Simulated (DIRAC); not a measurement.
# GeSe: PBE0/dyall-v2z (X2C-1eSO, uncontracted yes)

Wanted: a point of an energy scan of GeSe. 

The results are computed with DIRAC 26.1 (patched).

14 further runs of the same task are left out: 4 that didn't finish, 10 set aside as unsound or not needed.

## (1) The structure to begin with

GeSe has 2 atoms, charge 0, and is taken as a singlet.

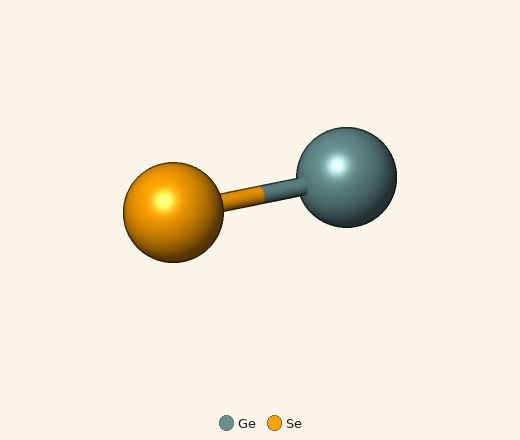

Viewed from a chosen angle; germanium teal, selenium orange.

## (2) A point of an energy scan at PBE0/dyall-v2z (X2C-1eSO, uncontracted yes)

mol.mol reads:

```
INTGRL
GeSe
basis from the library
C   2              A
       32.    1
Ge        0.00000000      0.00000000      0.00000000
LARGE BASIS dyall.v2z
       34.    1
Se        0.00000000      0.00000000      2.07381586
LARGE BASIS dyall.v2z
FINISH
```

run.inp reads:

```
**DIRAC
.TITLE
 GeSe PBE0
.WAVE FUNCTION
**HAMILTONIAN
.X2C
.NOAMFI
.DFT
PBE0
**INTEGRALS
*READIN
.UNCONTRACT
**WAVE FUNCTION
.SCF
*END OF
```

On the command line:

```sh
$ pam --inp=run.inp --mol=mol.mol --noarch --mw=163 --aw=368
```

Log:

```text
[...]
It.    1    -2379.774760149      0.00D+00  0.00D+00  0.00D+00               0.05368298s   Atom. scrpot
[...]
It.   15    -4528.377412017      1.09D-11 -1.88D-08  2.82D-08   DIIS   9    0.41700000s   LL
[...]
* Convergence after   15 iterations.
[...]
                                   TOTAL ENERGY
                                   ------------
   Charge of molecule : 0
   Electronic energy                        :    -4806.0032206419210
   Other contributions to the total energy
   Nuclear repulsion energy                 :      277.6258086250107
[...]
   Total energy                             :    -4528.3774120169101
[...]
  * Closed shell, f = 1.0000
   -461.2305778778  ( 2)      -404.4921314856  ( 2)       -59.7932342882  ( 2)       -53.6388770252  ( 2)       -52.0123170043  ( 2)
    -51.1408661158  ( 2)       -45.4866619380  ( 2)       -44.2398355578  ( 2)        -8.1454340144  ( 2)        -6.5058028040  ( 2)
     -6.0132809163  ( 2)        -5.7805473103  ( 2)        -4.6160096146  ( 2)        -4.4433227912  ( 2)        -2.1029379720  ( 2)
     -2.0569041183  ( 2)        -1.2394452757  ( 2)        -1.2086169159  ( 2)        -0.7294863297  ( 2)        -0.4770708014  ( 2)
[...]
  * Closed shell, f = 1.0000
    -52.0125587387  ( 2)       -44.2416351292  ( 2)        -5.7798981082  ( 2)        -4.4475154406  ( 2)        -2.1017413497  ( 2)
     -2.0559176027  ( 2)        -1.2425281302  ( 2)        -1.2082683072  ( 2)        -0.2779158380  ( 2)
  * Virtual eigenvalues, f = 0.0000
     -0.0781901460  ( 2)         0.2975402437  ( 2)         0.3670895171  ( 2)         0.3813112619  ( 2)         0.5206512510  ( 2)
[...]
  * Closed shell, f = 1.0000
     -2.0551926268  ( 2)        -1.2120388724  ( 2)
  * Virtual eigenvalues, f = 0.0000
      0.3691184754  ( 2)         0.5784212766  ( 2)         2.3882629153  ( 2)         3.3063370048  ( 2)         9.3028856516  ( 2)
     12.7511336065  ( 2)        30.8490807114  ( 2)        41.7981574377  ( 2)       101.7692181810  ( 2)       136.1298544965  ( 2)
[...]
* HOMO - LUMO gap:
    E(LUMO) :    -0.08426380 au (symmetry E1 )
  - E(HOMO) :    -0.27791584 au (symmetry E1 )
  ------------------------------------------
    gap     :     0.19365203 au
[...]
```

Run time: 7.2 s. Hardware: 1 thread of Arm Neoverse V1, shared host.

## (3) Outcome

Level: PBE0/dyall-v2z (X2C-1eSO, uncontracted yes).

| quantity | value |
| --- | --- |
| total energy | -4528.37741 Eh |
| HOMO energy | -7.56 eV |
| LUMO energy | -2.29 eV |
| HOMO–LUMO gap | 5.27 eV |
